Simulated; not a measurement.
A series of calculations on GaH4SCl

**1. Relaxation**

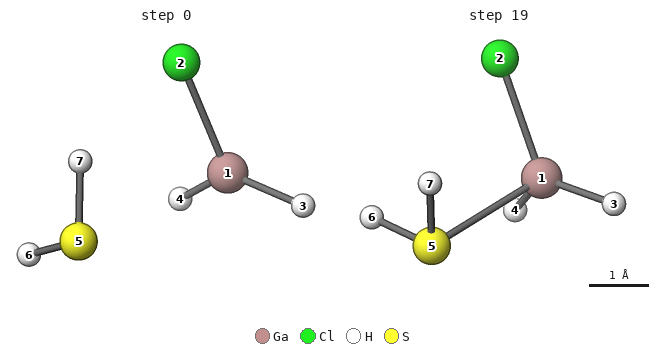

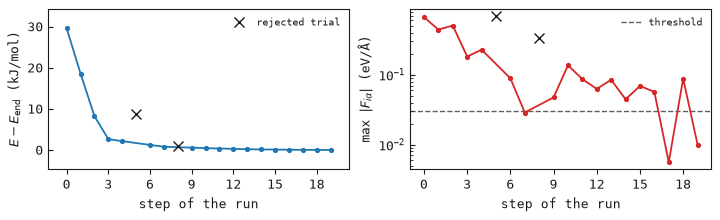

First and last geometry of a relaxation of GaH4SCl, with the history of the run. A ball-and-stick model, seen at a tilt.

The run was meant to prepare an end point of a later path (reaction) calculation, from a guessed geometry; whether the relaxed structure still is that end point isn't judged here.

These are results of RKS PBE0/def2-SVP, not measurements.

The input:
```yaml
crystal:
  periodic: [false, false, false]
  atoms:
    - { symbol: Ga, position_ang: [0.078481, 0.305082, -0.056151] }
    - { symbol: Cl, position_ang: [-0.015767, 0.393503, 2.163506] }
    - { symbol: H, position_ang: [1.479507, 0.611934, -0.659614] }
    - { symbol: H, position_ang: [-1.316754, 0.036779, -0.702681] }
    - { symbol: S, position_ang: [0.320626, -3.031349, 0.823894] }
    - { symbol: H, position_ang: [-0.954123, -3.306419, 0.475651] }
    - { symbol: H, position_ang: [-0.07007, -2.15713, 1.819596] }
basis:
  gaussian: { orbitals: def2-SVP }
hamiltonian:
  xc: pbe0
relax:
  f_tol: 0.03
  max_steps: 50
```

Command:
```bash
dft run input.yaml --threads 2 --pin off --max-ram 3072MiB --backend cpu --events-out ev --progress --plain --runs-dir out
```

### Read the history and describe the run.

It converged. H7 moves most after the best rigid fit: 0.77 Å. Largest moves by element: H 0.77 Å, S 0.60 Å, Cl 0.42 Å, Ga 0.34 Å. Among the contacts that change: Ga1–S5 3.459 → 2.637 Å, S5–H7 1.381 → 1.353 Å, Ga1–Cl2 2.223 → 2.200 Å, Ga1–H3 1.556 → 1.564 Å. New bonds form, among them: Ga1–S5 (3.46 → 2.64 Å). Among the angles between lasting bonds that change: H3–Ga1–H4 132.7° → 128.2°. Over 17 accepted moves (19 points after the start) the energy falls by 29.6 kJ/mol. The largest force component goes from 0.67 to 0.01 eV/Å. The line search rejected the trial steps at points 5, 8 of the run, counted from 0. The forces were under the threshold at step 7 (counted from 0), but the run went on from there.

Limits of the set-up: the start holds two separate molecules, 2.6 Å apart at their closest, whose relative position is a soft coordinate and is computed without a dispersion correction.

**2. Relaxation**

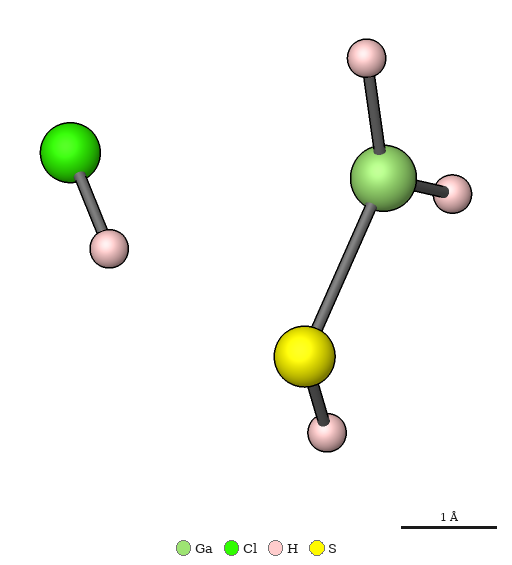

Starting structure of GaH$_{4}$SCl. The picture is a ball-and-stick view, seen face on.

The run was meant to prepare an end point of a later path (reaction) calculation, from a guessed geometry; whether the relaxed structure still is that end point isn't judged here.

The calculation used an electronic-structure code, RKS PBE0/def2-SVP.

Input
```yaml
crystal:
  periodic: [false, false, false]
  atoms:
    - { symbol: Ga, position_ang: [0.052641, -0.505156, -0.479091] }
    - { symbol: Cl, position_ang: [-0.05766, -0.025467, 2.921435] }
    - { symbol: H, position_ang: [1.377573, 0.308728, -0.522514] }
    - { symbol: H, position_ang: [-1.385662, -0.10183, -0.923754] }
    - { symbol: S, position_ang: [0.339852, -2.632443, 0.227012] }
    - { symbol: H, position_ang: [-0.97489, -2.952027, 0.228845] }
    - { symbol: H, position_ang: [0.170046, -1.239406, 2.412267] }
basis:
  gaussian: { orbitals: def2-SVP }
hamiltonian:
  xc: pbe0
relax:
  f_tol: 0.03
  max_steps: 50
```

Launched with:
```bash
dft run input.yaml --threads 2 --pin off --max-ram 3072MiB --backend cpu --events-out ev --progress --plain --runs-dir out
```

Where does the relaxation end?

Answer. Over 8 geometry steps the energy falls by 0.102 eV. The largest force component goes from 0.91 to 0.022 eV/Å. The largest move after the best rigid fit is that of Cl2, 0.44 Å. Largest moves by element: Cl 0.44 Å, H 0.26 Å, Ga 0.23 Å, S 0.12 Å. Near-neighbour distances that change, for instance: Ga1–Cl2 3.436 → 2.780 Å, Ga1–S5 2.260 → 2.272 Å, Cl2–H7 1.336 → 1.327 Å. Cost: 16 s on 2 threads of Arm Neoverse V2, on a shared host, peak memory 0.19 GiB.

Final geometry:

```xyz
7

Ga    0.0704   -0.4557   -0.2544
Cl   -0.1096   -0.0395    2.4884
H     1.4119    0.3009   -0.4836
H    -1.3793   -0.0602   -0.6721
S     0.3621   -2.6277    0.3435
H    -0.9467   -2.9583    0.2792
H     0.1131   -1.3071    2.1631
```

After the run, drawn alike:

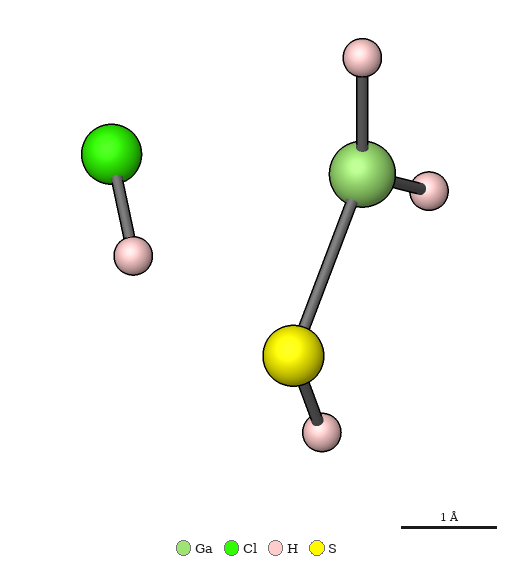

Limits of the set-up: the start holds two separate molecules, 2.6 Å apart at their closest, whose relative position is a soft coordinate and is computed without a dispersion correction.

**3. Path**

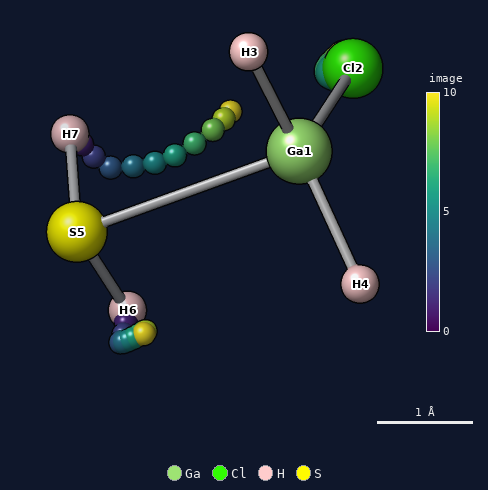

NEB run on GaH4SCl. Images are numbered from 0 (start) to 10 (end). The start is drawn whole; smaller spheres mark the moving atoms (Cl, H) in the later images, joined by lines and coloured by the number of the image. A ball-and-stick model, seen from a free direction.

All numbers below come from RKS PBE0/def2-SVP. Set-up: 9 movable images; climbing image; force threshold 0.05 eV/Å; iteration limit 60; starting path through a guess of the saddle point.

Q: Describe the path and its energy.

A: A hydrogen atom shifts from one atom to another. Breaking: S5–H7 (1.35 → 1.84 at the top → 2.26 Å). Forming: Cl2–H7 (3.07 → 1.45 at the top → 1.33 Å). The highest point, image 8, lies 0.56 eV above the start and 0.03 eV above the end; the end is at +0.53 eV relative to the start. The band converged in 10 iterations, with a climbing image at the top.

The run took 2.6 min on 2 threads of Arm Neoverse V2 (shared host), peak memory 0.2 GiB.
